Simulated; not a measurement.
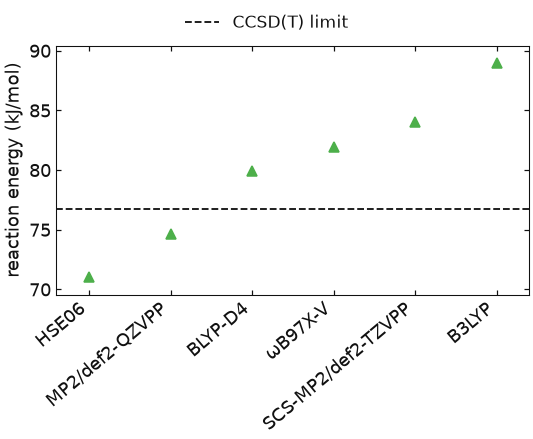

Electronic reaction energy of SiH₂ClF (F[SiH2]Cl) + H₂S (S) → SiH₃SCl (S[SiH2]Cl) + HF (F) (SMILES in brackets) at several levels (functionals in def2-TZVPP unless a basis is named), isolated molecules at PBE0-D4 triple-zeta geometries, minima by their frequencies, no zero-point or thermal terms. The line is frozen-core CCSD(T) at the basis limit (MP2 extrapolated from triple and quadruple zeta, plus CCSD(T) less MP2 in a smaller set). No dispersion term is added to HSE06 and B3LYP. The distance of MP2/def2-QZVPP and SCS-MP2/def2-TZVPP to the limit includes basis error.

What range do the values span, the line included?

Answer. From 71.0 kJ/mol (HSE06) to 89.0 kJ/mol (B3LYP).

What do zero-point energy and temperature add?

Answer. Zero-point change 2.6 kJ/mol; at 298.15 K and 1 bar the CCSD(T) limit plus thermal terms gives an enthalpy of reaction of 80.8 and a free energy of 83.2 kJ/mol (harmonic PBE0-D4 modes, ideal gas).
